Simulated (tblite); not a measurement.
Run report: C2H7GeNO, polarizability calculation

System: C2H7GeNO, SMILES [CH3][GeH2][C](N)=O.
Method: IPEA1-xTB, R-SCC (tblite 0.8.0).

The geometry comes from this level: GFN2-xTB.

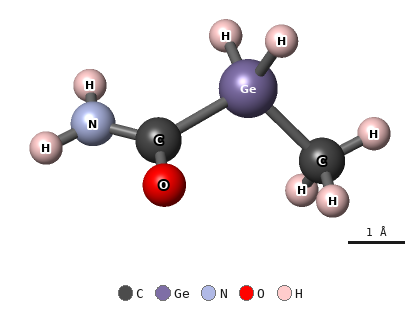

The structure (ball-and-stick view, seen at a tilt). Sticks mark near contacts.

## Summary

| quantity | value |
| --- | --- |
| outcome | converged |
| total energy | −19.551231 hartree |
| basis functions | 43 |
| largest force | 1.376 eV/Å |
| HOMO | −11.62 eV |
| LUMO | −7.19 eV |
| dipole moment | 3.92 D |
| hardware | 1 thread of Intel Xeon (Sapphire Rapids), 192 GiB of memory available, shared host |
| peak memory | 0.11 GiB |

## Remarks

Settings chosen away from the usual ones: damping.

## The input (job.py)
```python
import json
import numpy as np
from tblite.interface import Calculator
from tblite.library import ffi
from rdkit import Chem

mol = Chem.MolFromMolFile("molecule.sdf", removeHs=False, sanitize=False)
symbols = [a.GetSymbol() for a in mol.GetAtoms()]
numbers = np.array([a.GetAtomicNum() for a in mol.GetAtoms()])
positions = mol.GetConformer().GetPositions() / 0.529177210903

def dipole(field):
    xtb = Calculator("IPEA1-xTB", numbers, positions, charge=0, uhf=0)
    xtb.set("verbosity", 0)
    xtb.set("mixer-damping", 0.05)
    xtb.set("accuracy", 0.01)
    xtb.add("electric-field", ffi.new("double[3]", list(field)))
    return xtb.singlepoint()

F = 0.0005  # field step, atomic units
res = dipole([0.0, 0.0, 0.0])
alpha = np.array([(dipole(F * v).get('dipole') - dipole(-F * v).get('dipole')) / (2 * F) for v in np.eye(3)])
print(f"E = {res.get('energy'):.8f} Eh")
print("polarizability tensor (bohr^3)")
for row in alpha:
    print("".join(f"{v:12.4f}" for v in row))
w = np.linalg.eigvalsh((alpha + alpha.T) / 2)
print("principal values", np.round(w, 3), " isotropic %.3f" % w.mean())
out = {k: np.asarray(res.get(k)).tolist() for k in ("energy", "gradient", "charges", "dipole", "orbital-energies", "orbital-occupations")}
out.update(symbols=symbols, positions=(positions * 0.529177210903).tolist(), alpha=alpha.tolist())
json.dump(out, open("results.json", "w"))
```

## File molecule.sdf
```

     RDKit          3D

 12 11  0  0  0  0  0  0  0  0999 V2000
   -1.1178    1.6121    0.5003 C   0  0  0  0  0  0  0  0  0  0  0  0
    0.4842    0.4732    0.5545 Ge  0  0  0  0  0  4  0  0  0  0  0  0
    0.4864   -0.8228   -0.9756 C   0  0  0  0  0  0  0  0  0  0  0  0
    0.5426   -2.1301   -0.6601 N   0  0  0  0  0  0  0  0  0  0  0  0
    0.4157   -0.4273   -2.1173 O   0  0  0  0  0  0  0  0  0  0  0  0
   -1.0570    2.4112    1.2345 H   0  0  0  0  0  0  0  0  0  0  0  0
   -2.0148    1.0298    0.6971 H   0  0  0  0  0  0  0  0  0  0  0  0
   -1.2102    2.0552   -0.4881 H   0  0  0  0  0  0  0  0  0  0  0  0
    0.5787   -0.2794    1.8717 H   0  0  0  0  0  0  0  0  0  0  0  0
    1.7172    1.3303    0.4770 H   0  0  0  0  0  0  0  0  0  0  0  0
    0.5523   -2.8266   -1.3913 H   0  0  0  0  0  0  0  0  0  0  0  0
    0.6229   -2.4255    0.2974 H   0  0  0  0  0  0  0  0  0  0  0  0
  2  1  1  0
  3  2  1  0
  4  3  1  0
  5  3  2  0
  6  1  1  0
  7  1  1  0
  8  1  1  0
  9  2  1  0
 10  2  1  0
 11  4  1  0
 12  4  1  0
M  END
$$$$
```

Run as:
```bash
python job.py
```

## Log
```
E = -19.55123084 Eh
polarizability tensor (bohr^3)
     44.8476     -5.1722     -0.4208
     -5.1719     65.8196      5.7475
     -0.4219      5.7474     61.2853
principal values [43.592 57.821 70.539]  isotropic 57.317
```

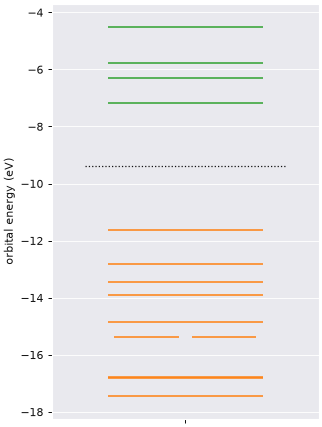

Orbital energies near the frontier; the dotted line parts filled from empty levels, and levels within 0.02 eV of each other stand side by side. Highest filled −11.62 eV, lowest empty −7.19 eV, 4.43 eV apart.

Timing: the tblite run behind this (12 atoms in its input) took 0.32 s of wall time on one thread of Intel Xeon Platinum 8488C (Sapphire Rapids). The machine was shared with other jobs.
